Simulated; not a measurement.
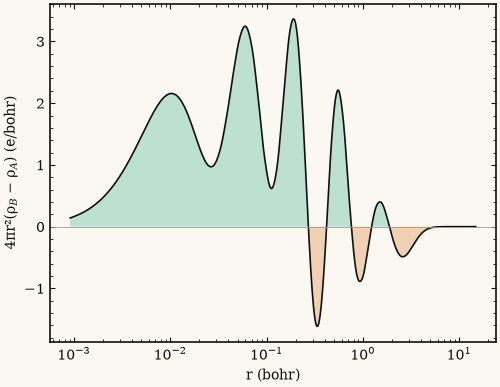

Two nuclei with the same 54 electrons, [Xe], were computed: Ba²⁺; Cs⁺. Theory: scalar-relativistic Kohn-Sham, LDA (Slater exchange, VWN5 correlation), spin-polarised, spherical densities, finite nucleus (computed with the in-house radial solver).

The plot shows the radial density of run B less that of run A; on the logarithmic r axis, areas aren't charges.

**Which run is A and which is B? Where does the charge move?**

A is Cs⁺; B is Ba²⁺. B holds 1.2 electrons more than A where the difference is positive (most at r = 0.19 bohr) and 1.2 electrons fewer where it is negative (most at r = 0.34 bohr), with no net change. The larger nuclear charge draws every shell in.

Time and hardware: of two timed runs behind this, the shorter took 9.8 s of wall time and the longer 13 s, on one thread (processor not recorded).
